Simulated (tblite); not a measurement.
# C5H10F2SSi: geometry relaxation (part 1 of 2)

- system: C5H10F2SSi
- method: GFN2-xTB geometry optimisation, gas phase (tblite 0.8.0)

It belongs to a series of runs on one base structure; here: H on Si replaced by isopropenyl.

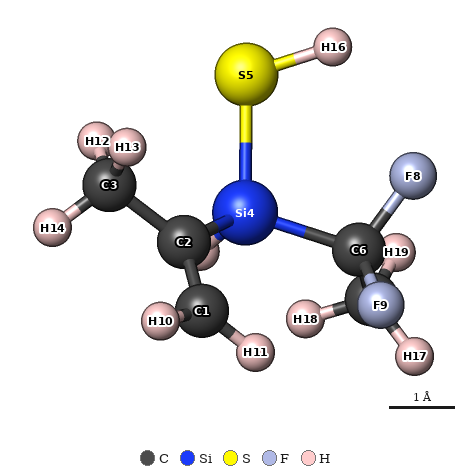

Figure 1. The input geometry (ball-and-stick view, seen at a tilt; atoms are numbered from 1 in the order of the input).

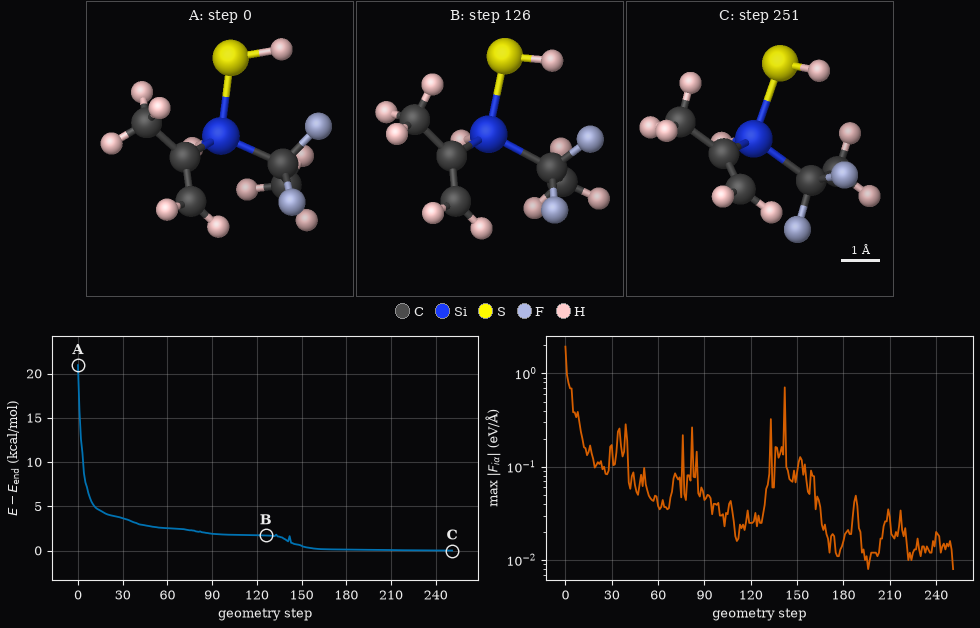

Figure 2. Frames of the relaxation (ball-and-stick view, seen at a tilt) above the curves, on which the letters mark them (steps are counted from 0).

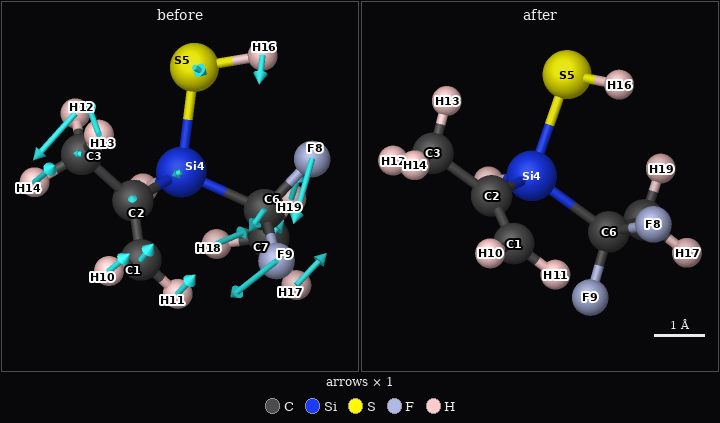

Figure 3. Before (left) and after (right) the relaxation, at one scale (ball-and-stick view, seen at a tilt). The teal arrows give the displacements, at true length. The atom that moves furthest after the best rigid fit is F9 (1.57 Å). Largest moves by element: F 1.57 Å, H 1.28 Å, C 0.60 Å, S 0.41 Å, Si 0.22 Å. Among the contacts that change: Si4–C6 1.842 → 1.943 Å, S5–H16 1.411 → 1.326 Å, C2–Si4 1.826 → 1.884 Å, Si4–S5 2.129 → 2.158 Å. Among the angles that change: Si4–S5–H16 107.3° → 96.2°, Si4–C6–C7 106.7° → 115.5°, C2–Si4–H15 107.2° → 115.5°. Over 251 geometry steps the energy falls by 20.9 kcal/mol. Largest force component: 1.9 eV/Å at the start, 0.008 eV/Å at the end. (Atoms are counted from 1 in the order of the input.)

These pictures come from the run below.

The input:
```
{"job": {"kind": "relax", "xc": "GFN2-xTB", "basis": "xTB"}, "charge": 0, "multiplicity": 1}
C     -1.818300    -0.461500     1.244800
C     -1.467500    -0.161200    -0.008700
C     -2.533900     0.099700    -1.013700
Si     0.261600    -0.055300    -0.587400
S      0.378100     1.453400    -2.084900
C      1.498400     0.362100     0.712800
C      2.588700    -0.713900     0.646800
F      2.061000     1.613800     0.399600
F      1.010700     0.354700     1.982000
H     -2.889100    -0.488900     1.464900
H     -1.057900    -0.654500     1.978900
H     -2.053800     0.112300    -2.019900
H     -2.996000     1.075600    -0.794500
H     -3.217000    -0.761700    -0.984100
H      0.612200    -1.361500    -1.148500
H      1.138500     2.514900    -1.551300
H      2.974100    -0.997100     1.641700
H      2.116000    -1.582500     0.138300
H      3.384300    -0.339200    -0.024300
```

The first line tells a small driver script what to run in tblite; the rest is the geometry in Å.

Command:
```bash
OMP_NUM_THREADS=1 python <driver script> task.json out
```

Output:
```
step      E/eV     max force
  0    -821.88710    2.046
  1    -822.10965    1.013
  2    -822.24932    0.884
  3    -822.31711    0.884
  4    -822.41638    0.750
  5    -822.46170    0.455
  6    -822.48403    0.456
  7    -822.51465    0.396
  8    -822.53623    0.411
  9    -822.55500    0.340
 10    -822.56772    0.292
 11    -822.57816    0.244
 12    -822.58620    0.208
 13    -822.59161    0.173
 14    -822.59555    0.153
 15    -822.59940    0.163
 16    -822.60368    0.196
 17    -822.60816    0.174
 18    -822.61234    0.145
 19    -822.61596    0.136
 20    -822.61890    0.123
 21    -822.62116    0.116
 22    -822.62297    0.108
 23    -822.62463    0.115
 24    -822.62629    0.105
 25    -822.62786    0.115
 26    -822.62923    0.104
 27    -822.63063    0.092
 28    -822.63243    0.106
 29    -822.63485    0.173
 30    -822.63754    0.174
 31    -822.63980    0.125
 32    -822.64158    0.121
 33    -822.64346    0.142
 34    -822.64607    0.238
 35    -822.64942    0.258
 36    -822.65276    0.168
 37    -822.65575    0.146
 38    -822.65831    0.149
 39    -822.66014    0.298
 40    -822.66358    0.207
 41    -822.66678    0.081
 42    -822.66827    0.073
 43    -822.66913    0.084
 44    -822.67048    0.087
 45    -822.67213    0.088
 46    -822.67341    0.084
 47    -822.67448    0.064
 48    -822.67579    0.083
 49    -822.67733    0.097
 50    -822.67872    0.078
 51    -822.67944    0.103
 52    -822.68055    0.081
 53    -822.68135    0.066
 54    -822.68283    0.060
 55    -822.68350    0.055
 56    -822.68412    0.044
 57    -822.68453    0.044
 58    -822.68508    0.053
 59    -822.68558    0.053
 60    -822.68599    0.050
 61    -822.68630    0.042
 62    -822.68665    0.042
 63    -822.68709    0.048
 64    -822.68749    0.045
 65    -822.68777    0.040
 66    -822.68798    0.039
 67    -822.68826    0.053
 68    -822.68868    0.064
 69    -822.68923    0.058
 70    -822.68989    0.076
 71    -822.69077    0.085
 72    -822.69206    0.087
 73    -822.69375    0.093
 74    -822.69530    0.084
 75    -822.69634    0.056
 76    -822.69592    0.228
 77    -822.69737    0.067
 78    -822.69793    0.048
 79    -822.70122    0.089
 80    -822.70230    0.083
 81    -822.70369    0.075
 82    -822.70165    0.277
 83    -822.70543    0.083
 84    -822.70635    0.077
 85    -822.70744    0.158
 86    -822.70909    0.068
 87    -822.70962    0.066
 88    -822.71124    0.074
 89    -822.71207    0.062
 90    -822.71349    0.049
 91    -822.71401    0.053
 92    -822.71468    0.052
 93    -822.71514    0.051
 94    -822.71567    0.047
 95    -822.71607    0.046
 96    -822.71638    0.043
 97    -822.71668    0.044
 98    -822.71707    0.041
 99    -822.71746    0.042
100    -822.71773    0.033
101    -822.71787    0.030
102    -822.71798    0.032
103    -822.71811    0.023
104    -822.71825    0.034
105    -822.71841    0.038
106    -822.71858    0.041
107    -822.71886    0.044
108    -822.71909    0.036
109    -822.71925    0.026
110    -822.71932    0.019
111    -822.71938    0.017
112    -822.71945    0.022
113    -822.71957    0.024
114    -822.71967    0.024
115    -822.71974    0.024
116    -822.71982    0.022
117    -822.71993    0.027
118    -822.72011    0.034
119    -822.72026    0.029
120    -822.72037    0.026
121    -822.72048    0.027
122    -822.72065    0.027
123    -822.72085    0.033
124    -822.72101    0.024
125    -822.72111    0.031
126    -822.72121    0.030
127    -822.72137    0.033
128    -822.72187    0.034
129    -822.72243    0.041
130    -822.72316    0.062
131    -822.72387    0.072
132    -822.72471    0.102
133    -822.71760    0.325
134    -822.72626    0.065
135    -822.72710    0.072
136    -822.72973    0.167
137    -822.73136    0.164
138    -822.73651    0.135
139    -822.74021    0.142
140    -822.74546    0.171
141    -822.75059    0.169
142    -822.72496    0.713
143    -822.75714    0.135
144    -822.75934    0.098
145    -822.76306    0.091
146    -822.76463    0.090
147    -822.76586    0.087
148    -822.76699    0.095
149    -822.76892    0.083
150    -822.77197    0.101
151    -822.77607    0.131
152    -822.77745    0.155
153    -822.77947    0.127
154    -822.78080    0.103
155    -822.78169    0.117
156    -822.78301    0.091
157    -822.78391    0.068
158    -822.78536    0.061
159    -822.78621    0.091
160    -822.78697    0.096
161    -822.78748    0.095
162    -822.78813    0.039
163    -822.78843    0.049
164    -822.78867    0.046
165    -822.78899    0.046
166    -822.78921    0.029
167    -822.78937    0.028
168    -822.78951    0.026
169    -822.78962    0.026
170    -822.78971    0.021
171    -822.78977    0.014
172    -822.78982    0.018
173    -822.78987    0.019
174    -822.78993    0.018
175    -822.78997    0.014
176    -822.79001    0.013
177    -822.79005    0.014
178    -822.79009    0.016
179    -822.79014    0.016
180    -822.79020    0.018
181    -822.79026    0.021
182    -822.79032    0.022
183    -822.79038    0.022
184    -822.79044    0.019
185    -822.79053    0.021
186    -822.79067    0.030
187    -822.79087    0.043
188    -822.79113    0.050
189    -822.79139    0.039
190    -822.79156    0.023
191    -822.79167    0.021
192    -822.79174    0.015
193    -822.79178    0.015
194    -822.79182    0.013
195    -822.79185    0.013
196    -822.79188    0.012
197    -822.79190    0.011
198    -822.79192    0.012
199    -822.79195    0.013
200    -822.79199    0.016
201    -822.79203    0.012
202    -822.79206    0.012
203    -822.79209    0.013
204    -822.79213    0.018
205    -822.79220    0.022
206    -822.79230    0.030
207    -822.79245    0.034
208    -822.79262    0.032
209    -822.79281    0.039
210    -822.79298    0.033
211    -822.79312    0.023
212    -822.79322    0.021
213    -822.79330    0.023
214    -822.79340    0.026
215    -822.79351    0.023
216    -822.79363    0.025
217    -822.79373    0.035
218    -822.79383    0.030
219    -822.79391    0.023
220    -822.79399    0.025
221    -822.79403    0.016
222    -822.79408    0.014
223    -822.79413    0.014
224    -822.79416    0.014
225    -822.79420    0.013
226    -822.79424    0.014
227    -822.79429    0.015
228    -822.79434    0.020
229    -822.79438    0.016
230    -822.79441    0.012
231    -822.79444    0.014
232    -822.79449    0.015
233    -822.79454    0.015
234    -822.79459    0.016
235    -822.79463    0.014
236    -822.79468    0.017
237    -822.79473    0.016
238    -822.79479    0.017
239    -822.79484    0.017
240    -822.79490    0.025
241    -822.79497    0.022
242    -822.79504    0.020
243    -822.79509    0.016
244    -822.79513    0.019
245    -822.79518    0.018
246    -822.79524    0.018
247    -822.79532    0.021
248    -822.79538    0.018
249    -822.79543    0.016
250    -822.79547    0.013
251    -822.79550    0.009
```

Trajectory as extended XYZ (Å, eV, eV/Å), 12 of the 252 frames kept, from step=0 to step=251:
```
19
Properties=species:S:1:pos:R:3:forces:R:3 step=0 energy=-821.88710
C    -1.8183   -0.4615    1.2448   -0.2390   0.1180  -0.4870
C    -1.4675   -0.1612   -0.0087   -0.8980  -0.0630   1.1160
C    -2.5339    0.0997   -1.0137    0.3350  -0.2510  -0.9270
Si    0.2616   -0.0553   -0.5874   -0.6650   0.0350  -1.5130
S     0.3781    1.4534   -2.0849    0.6060   1.2400  -0.1960
C     1.4984    0.3621    0.7128    1.9390  -0.2560   0.6020
C     2.5887   -0.7139    0.6468    0.1210  -0.1840  -0.6070
F     2.0610    1.6138    0.3996   -0.2480  -0.5630   1.0980
F     1.0107    0.3547    1.9820    0.0510   0.8070   0.0050
H    -2.8891   -0.4889    1.4649    0.6040  -0.1320   0.3620
H    -1.0579   -0.6545    1.9789   -0.4150  -0.0520   0.2730
H    -2.0538    0.1123   -2.0199   -0.6610   0.2210   0.5750
H    -2.9960    1.0756   -0.7945   -0.1000  -0.6490  -0.3250
H    -3.2170   -0.7617   -0.9841   -0.1790   0.7160  -0.0850
H     0.6122   -1.3615   -1.1485   -0.0010   0.0360  -0.3140
H     1.1385    2.5149   -1.5513   -0.7290  -1.2990  -0.3090
H     2.9741   -0.9971    1.6417   -0.1280   0.2920  -0.6140
H     2.1160   -1.5825    0.1383    0.8360   0.2740   0.7790
H     3.3843   -0.3392   -0.0243   -0.2310  -0.2900   0.5690
19
Properties=species:S:1:pos:R:3:forces:R:3 step=23 energy=-822.62463
C    -1.8659   -0.4492    1.2249    0.0330   0.0090  -0.0270
C    -1.5500   -0.1225   -0.0252   -0.0420  -0.0200   0.0650
C    -2.6352    0.1021   -1.0451   -0.0140  -0.0100  -0.0090
Si    0.2151   -0.0054   -0.6805    0.0140   0.0290   0.0150
S     0.3680    1.5438   -2.1671    0.0110   0.0410   0.0070
C     1.5933    0.2793    0.6772    0.0510  -0.0240   0.0550
C     2.7232   -0.7353    0.6923    0.0530  -0.0330  -0.0150
F     2.1319    1.5395    0.5375    0.0290   0.0300   0.0030
F     1.0325    0.3160    1.9278   -0.1150   0.0010   0.0050
H    -2.8927   -0.5670    1.5349   -0.0350   0.0430  -0.0310
H    -1.1317   -0.5987    1.9935    0.0560  -0.0320   0.0150
H    -2.2338    0.1148   -2.0535    0.0040  -0.0100  -0.0470
H    -3.1290    1.0580   -0.8707    0.0470  -0.0160   0.0170
H    -3.3876   -0.6805   -0.9764   -0.0140   0.0090   0.0010
H     0.5963   -1.2336   -1.3810    0.0100  -0.0350   0.0030
H     1.1367    2.3844   -1.4918   -0.0150  -0.0400   0.0180
H     3.1490   -0.7967    1.6939    0.0020   0.0550  -0.0450
H     2.3694   -1.7177    0.3994   -0.0650  -0.0300   0.0360
H     3.5006   -0.4221    0.0022   -0.0100   0.0330  -0.0650
19
Properties=species:S:1:pos:R:3:forces:R:3 step=46 energy=-822.67341
C    -1.8613   -0.4689    1.1983   -0.0510  -0.0510   0.0440
C    -1.5461   -0.1685   -0.0574    0.0520   0.0080   0.0120
C    -2.6288    0.1044   -1.0682    0.0480  -0.0050   0.0140
Si    0.2233   -0.0331   -0.6953    0.0260  -0.0270   0.0190
S     0.3747    1.6031   -2.0840    0.0030   0.0010  -0.0060
C     1.5580    0.2582    0.7045   -0.0070   0.0540  -0.0060
C     2.7212   -0.7093    0.6731   -0.0200   0.0270  -0.0160
F     2.0448    1.5461    0.6259    0.0400  -0.0110   0.0320
F     0.9847    0.2114    1.9485   -0.0030   0.0030   0.0050
H    -2.8921   -0.5179    1.5138   -0.0360  -0.0330  -0.0080
H    -1.1333   -0.6721    1.9625    0.0060   0.0280  -0.0370
H    -2.2517    0.0145   -2.0837   -0.0260  -0.0110   0.0060
H    -3.0046    1.1183   -0.9383    0.0030   0.0060  -0.0310
H    -3.4584   -0.5858   -0.9318   -0.0040   0.0260  -0.0130
H     0.6823   -1.2199   -1.4259   -0.0530   0.0050   0.0390
H     1.1835    2.3489   -1.3503   -0.0090   0.0390  -0.0310
H     3.4066   -0.4911    1.4900   -0.0020  -0.0070   0.0250
H     2.3360   -1.7188    0.7799    0.0500  -0.0200  -0.0090
H     3.2515   -0.6101   -0.2689   -0.0160  -0.0300  -0.0390
```

Time and hardware: the GFN2-xTB geometry optimisation behind this (19 atoms in its input) took 2.5 s on one thread of Arm Neoverse V1, with a peak memory of 0.18 GiB. The host was shared with other jobs.
